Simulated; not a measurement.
**Single-point calculation of RaBr2**

RaBr2 (3 atoms in the cell), computed with DFT PBEsol, scalar-relativistic, plane waves, PAW, no spin polarisation.

The structure was built on a prototype by a generator; it need not be a known phase. It belongs to a series of runs on one base structure; here: volume × 1.040.

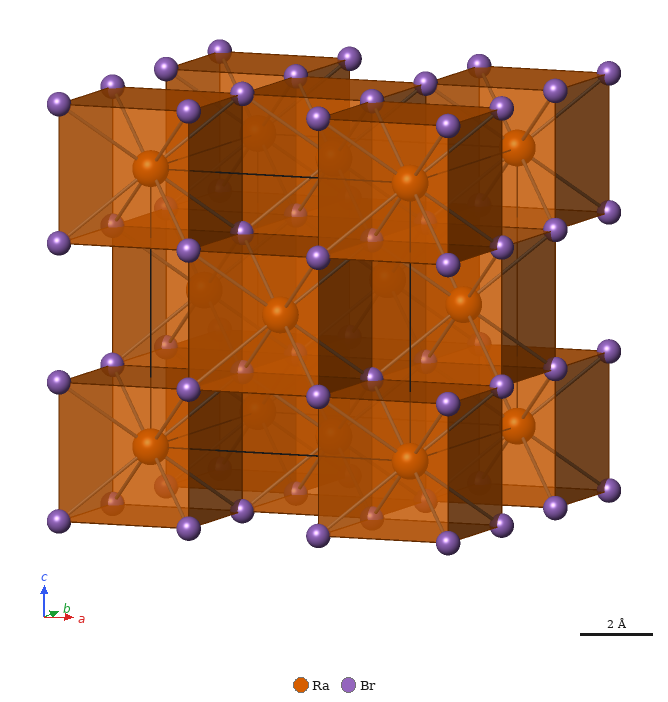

The structure as given in the input (polyhedral view of the cell 4 times as large as that of the calculation, set on its symmetry axes, seen slightly off an axis; polyhedra are completed across the faces of the cell).

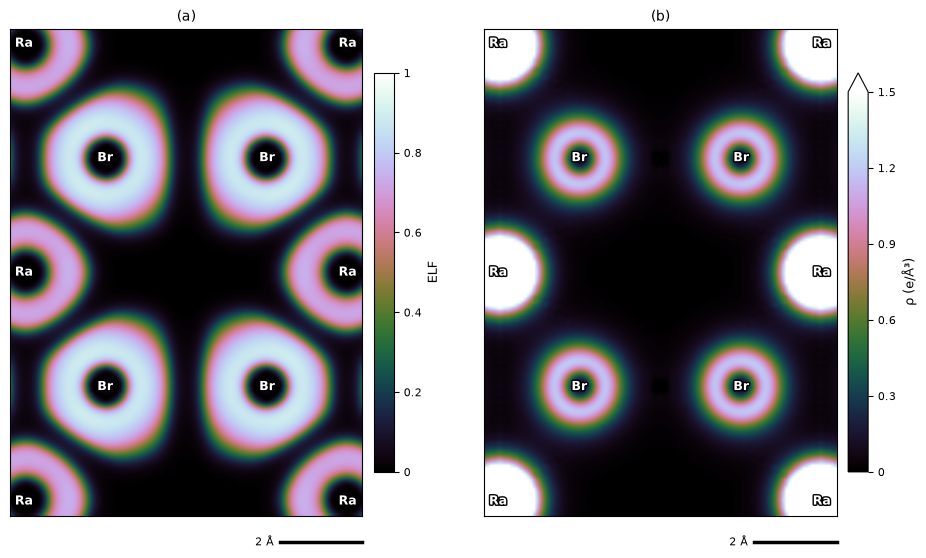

(a) ELF; (b) valence charge density (pseudo) on the (110) plane of the conventional cell. Atoms in the plane: Ra and Br. Ra–Br (3.41 Å): the density is about 0.12 e/Å³ at the midpoint; the ELF peaks at about 0.90 in the valence shell of Br, 0.9 Å from its nucleus, and drops to about 0.10 between the two atoms (ionic bonding with no shared pair). The density dies away to nearly zero in the voids. The strong features right at Ra lie inside the PAW spheres (semicore, d or f shells) and say nothing about bonding. The fields are those of the smooth PAW valence density.

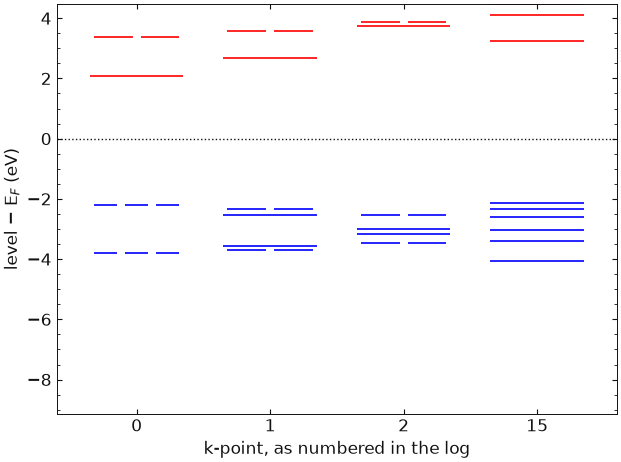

Kohn–Sham levels near the Fermi level (dotted) at the few k-points that the log prints; levels within 0.02 eV of each other stand side by side. Among these points the highest filled and lowest empty levels are 4.22 eV apart; the gap on the full mesh, 4.16 eV, has an edge at a point that isn't printed.

The input that produced these results follows, with the program's output.

The input:
```yaml
crystal:
  lattice:
    - [0.0, 3.938334746, 3.938334746]
    - [3.938334746, 0.0, 3.938334746]
    - [3.938334746, 3.938334746, 0.0]
  atoms:
    - { symbol: Ra, position: [0.0, 0.0, 0.0] }
    - { symbol: Br, position: [0.25, 0.25, 0.25] }
    - { symbol: Br, position: [0.75, 0.75, 0.75] }
basis:
  ecutwfc: 600
  ecutrho_ratio: 5
kpoints:
  mp_grid: { grid: [6, 6, 6] }
hamiltonian:
  xc: pbesol
scf:
  occupations: { method: gaussian, width: 0.05 }
output:
  forces: true
  stress: true
  eigenvalues: true
  write_density: true
  write_potential: true
  elf: true
  volumetric_format: npy
```

Run as:
```bash
dft run input.yaml --threads 4 --pin off --max-ram 4096MiB --backend cpu --events-out ev --progress --plain --runs-dir out
```

What the program printed:
```
Engine: dft, aarch64-unknown-linux-gnu
Pseudopotentials: kind: paw
Pseudopotential: Ra, paw, valence charge 20, recommended cutoff 540 eV (normal), Ra.paw
Pseudopotential: Br, paw, valence charge 7, recommended cutoff 420 eV (normal), Br.paw
Functional definition: PBEsol
  exchange = pbesol_x
  correlation = pbesol_c
Crystal: 3 atoms, lattice volume = 122.171 Å³
Basis set: ecut = 600 eV, 4015 PW (Γ), exchange–correlation on 100×100×100 points (8 copies of the dense FFT grid, shifted against one another)
Bands: 21, of which v1, the nominal top of the filled ones, is band 17 counted from 1 (16 counted from 0)
Symmetry: 48 space group operations
Space group: Fm-3m (ITA 225), of the structure as read, at distance tolerance 5.0e-5 Å
k-points: 16 of 216
Non-local potential: Ra, projectors of the file, l = 0: 3, l = 1: 3, l = 2: 3, l = 3: 3
Non-local potential: Br, projectors of the file, l = 0: 2, l = 1: 2, l = 2: 2
PAW form: soft (Blöchl's): semilocal exchange-correlation on the pseudo side does not see the compensation charge
PAW frozen core: Ra, regenerated for the run's functional, and the local potential with it (the file was generated under x = pbe(κ = 0.804, μ = 0.2195149727645171), c = pbe(β = 0.06672455060314922))
PAW frozen core: Br, regenerated for the run's functional, and the local potential with it (the file was generated under x = pbe(κ = 0.804, μ = 0.2195149727645171), c = pbe(β = 0.06672455060314922))
PAW one-centre angular grid: Ra, 590 points (default); XC on 64 Gauss nodes
PAW one-centre angular grid: Br, 110 points (default); XC on 64 Gauss nodes
Initial density: superposition of atomic densities (chi_scale 0.1, normalization cell, long waves kept (reshape's long-wave potential 0.00 eV rms))
Initial wavefunctions: pseudopotential atomic-orbital guess
Functional: x = pbesol(κ = 0.804, μ = 0.12345679012345678), c = pbesol(β = 0.046)
SCF iter   1: F=—  HF=-20667.060269 eV  |F-HF|=—  |Δ(HF+E_count)|=         —  Δρ=4.06e-2  dr2=5.02e0  ethr=3.10e-3  ⟨swp⟩=9.8  Hψ=2287  notcnv=0
preconditioner: auto → none  [insulator: Δε(μ)=3.066 eV  Ē_g=10.940 eV  σ=0.050 eV  W_gap=1.00  n_scr=14 (ndim 8)  ℏωp=15.8 eV  f_vac=0.060  D(μ)=0.00/eV (n_scr^D=0)  ε∞_Penn≈3.1]
SCF iter   2: F=—  HF=-20664.967667 eV  |F-HF|=—  |Δ(HF+E_count)|=    2.09e0  Δρ=1.25e-2  dr2=2.50e-1  ethr=3.10e-3  ⟨swp⟩=5.4  Hψ=1018  notcnv=0  defer=1
SCF iter   3: F=—  HF=-20664.900498 eV  |F-HF|=—  |Δ(HF+E_count)|=   6.72e-2  Δρ=4.53e-3  dr2=2.15e-2  ethr=7.35e-4  ⟨swp⟩=2.0  Hψ=584  notcnv=0
SCF iter   4: F=—  HF=-20664.904334 eV  |F-HF|=—  |Δ(HF+E_count)|=   3.84e-3  Δρ=1.17e-3  dr2=1.36e-3  ethr=6.32e-5  ⟨swp⟩=3.1  Hψ=673  notcnv=0
SCF iter   5: F=—  HF=-20664.905785 eV  |F-HF|=—  |Δ(HF+E_count)|=   1.45e-3  Δρ=1.75e-4  dr2=3.11e-5  ethr=3.99e-6  ⟨swp⟩=2.0  Hψ=533  notcnv=0
SCF iter   6: F=—  HF=-20664.905771 eV  |F-HF|=—  |Δ(HF+E_count)|=   1.45e-5  Δρ=1.11e-5  dr2=1.82e-7  ethr=9.16e-8  ⟨swp⟩=2.0  Hψ=532  notcnv=0
SCF iter   7: F=-20664.905771 eV  HF=-20664.905771 eV  |F-HF|=6.98e-10  |Δ(HF+E_count)|=   2.53e-7  Δρ=1.65e-6  dr2=4.96e-9  ethr=2.94e-10  ⟨swp⟩=15.4  Hψ=3521  notcnv=0
SCF 1 converged in 7 iterations: F = -20664.905771 eV  dr2 = 4.96e-9
  greatest PAW one-centre occupation: 0.994 electrons in one spin orbital (limit 2), on the Ra atom at site 0 (counted from 0), in its partial waves of l = 2
SCF converged after 7 iterations
Free energy (F): -20664.905771 eV
Harris-Foulkes:  -20664.905771 eV  (|F-HF|=6.98e-10)
Internal energy: -20664.905771 eV  (E = F + TS)
E sigma→0 (E₀):  -20664.905771 eV
Fermi energy:    5.555817 eV
--- Per-component energies (eV) ---
  E_band       = -668.364102
  E_kinetic    = 592.435509
  E_local      = -3976.544836  (includes V_loc(G=0)·N_el)
  E_nonlocal   = 629.246067
  E_hartree    = 1468.365976
  E_xc         = -1118.066906
  E_vxc        = -404.682413  (∫ρ·V_xc dr)
  E_paw        = -15665.574162  (= ΣΔE_a)
  E_vpaw       = -445.547852  (= ΣTr[D̂ρ^β])
  E_aug_tail   = 0.000228  (compensation charges beyond the density's cutoff)
  E_ewald      = -2595.170403
  E_core_change = 0.402755  (= ΣΔE_core)
  E_smearing   = -0.000000  (= −TS)
  E_closure    = 0.000000  (closes the sum)
  Σ components = -20664.905771   (vs F -20664.905771, Δ=0.00e0)
--- Forces (eV/Å), atoms counted from 1 ---
  atom   1  Ra    -0.00000000    -0.00000000     0.00000000
  atom   2  Br    -0.00000000     0.00000000    -0.00000000
  atom   3  Br     0.00000000    -0.00000000    -0.00000000
  max |Σ_I F_I| component: 9.25e-18 eV/Å
--- Stress (GPa, compression-positive) ---
       -0.935863       0.000000      -0.000000
       -0.000000      -0.935863       0.000000
        0.000000       0.000000      -0.935863
  P = ⅓ Tr σ = -0.9359 GPa (-9.359 kbar)
--- Band table (eV; the first three rows and the last of 16) ---
  k-point 0: bands = ["-57.9964", "-57.9964", "-57.9918", "-57.9918", "-57.9918", "-24.0251", "-9.3930", "-8.9583", "-5.7544", "-5.7544", "-5.7544", "1.7717", "1.7717", "1.7717", "3.3367", "3.3367", "3.3367", "7.6363", "8.9272", "8.9272", "11.8487"]
  k-point 1: bands = ["-57.9964", "-57.9964", "-57.9918", "-57.9918", "-57.9918", "-24.0242", "-9.3978", "-8.9941", "-5.7638", "-5.7638", "-5.7065", "1.8692", "1.8692", "1.9786", "3.0370", "3.2354", "3.2354", "8.2268", "9.1219", "9.1219", "10.8318"]
  k-point 2: bands = ["-57.9964", "-57.9964", "-57.9918", "-57.9918", "-57.9918", "-24.0226", "-9.3779", "-9.0998", "-5.7824", "-5.7824", "-5.5965", "2.0954", "2.0954", "2.3828", "2.5670", "3.0191", "3.0191", "9.3080", "9.4430", "9.4430", "10.4032"]
  k-point 15: bands = ["-57.9964", "-57.9964", "-57.9918", "-57.9918", "-57.9918", "-24.0206", "-9.3629", "-9.2053", "-5.8443", "-5.7255", "-5.5088", "1.4906", "2.1545", "2.5241", "2.9379", "3.2308", "3.4207", "8.8064", "9.6470", "10.0175", "10.0901"]
```

Key numbers:

```csv
quantity,value
outcome,converged
space group (tolerance 0.01 Å),Fm-3m (225)
electrons treated,34
free energy,−20664.9058 eV
Fermi energy,5.556 eV
gap on the k-point mesh,4.16 eV
pressure,−0.94 GPa
largest force (length of the vector),under 0.001 eV/Å
hardware,"4 threads of Arm Neoverse V2, 24 GiB of memory available, shared host"
wall time,1.5 s (CPU time 5.2 s)
peak memory,0.67 GiB
```

Spin–orbit coupling is left out, which matters for Ra.
